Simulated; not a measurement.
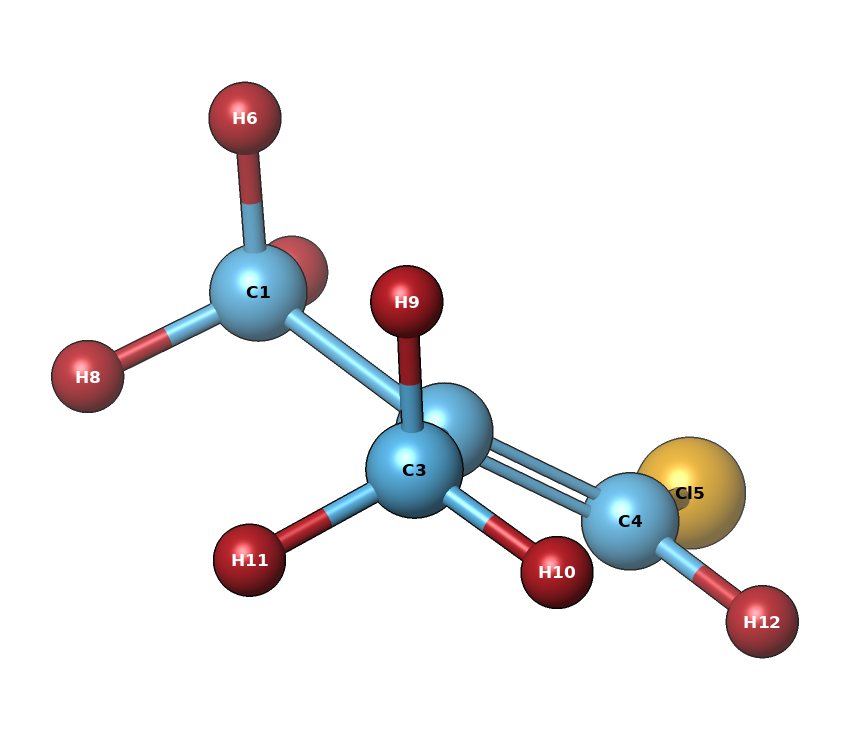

C2 lies behind C3. The molecule seen nearly along the C3–C2 bond, C3 in front. Depth is shown by fading: the farther an atom, the more it takes the colour of the background. The computed structure is the end point of a PBE0-D4/def2-TZVP optimisation. No frequency run is at hand to confirm it as a minimum.

What is the torsion angle H9–C3–C2–C1? The sign is positive where the front bond must turn clockwise to cover the back bond.

Answer. −59°, synclinal (gauche).

Timing: the PBE0-D4/def2-TZVP relaxation behind this (12 atoms in its input) took 23 s (wall time) on 4 threads of Arm Neoverse V2. The host was shared, so the time is rough. The program was a development build.
